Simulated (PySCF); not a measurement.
```xyz
16
charge 0, multiplicity 1
C     1.6058    0.1898   -1.4823
C     0.1049    0.0728   -1.2888
C    -0.4549   -1.3407   -0.9585
F    -0.4150   -2.1132   -2.0781
C    -1.0459   -1.7596    0.1550
C    -1.2406   -0.5682    1.0781
S    -0.4262    0.9266    0.2519
O    -1.1382    2.0144   -0.3432
O     0.7384    1.2843    1.0499
H     1.8430    0.9209   -0.7796
H     1.8065    0.3836   -2.4743
H     2.1164   -0.6727   -1.1652
H    -0.4696    0.6112   -2.0771
H    -1.3664   -2.8007    0.3462
H    -2.2511   -0.3396    1.1777
H    -0.8630   -0.6412    2.1509
```

Geometry: a frame of a GFN2-xTB molecular-dynamics simulation, not a minimum.

Describe the molecule in this file.

It has 16 atoms: 5 carbon, 7 hydrogen, 1 fluorine, 2 oxygen and 1 sulfur (C5H7FO2S). SMILES: `C[C@H]1C(F)=CCS1(=O)=O`. Independent rings (smallest set): 1 of 5 members. Among its groups: alkene, sulfone, C–F bond. Coordination, clear cases only: 3 C tetrahedral; 2 C trigonal planar.

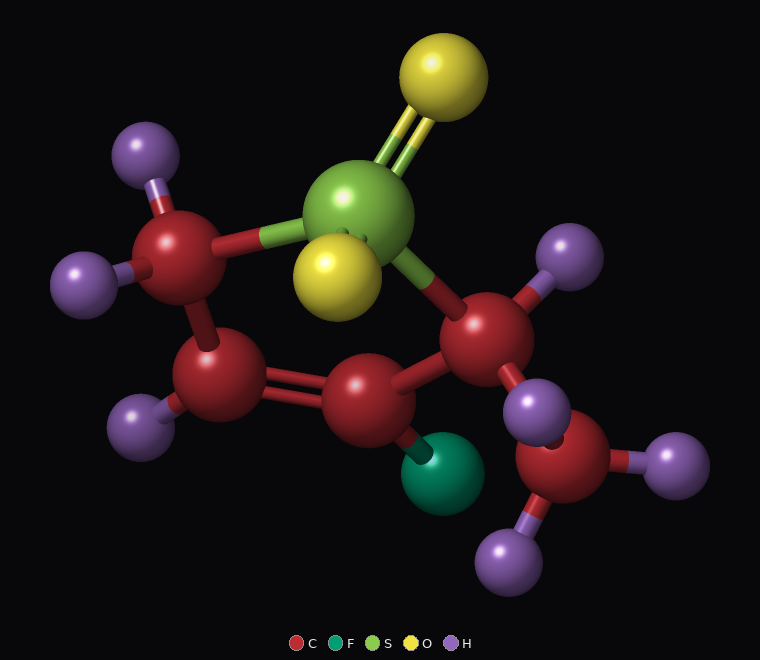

The PBE0/pcSseg-1 NMR shielding run behind this (16 atoms in its input) took 77 s of wall time on one thread (processor not recorded).
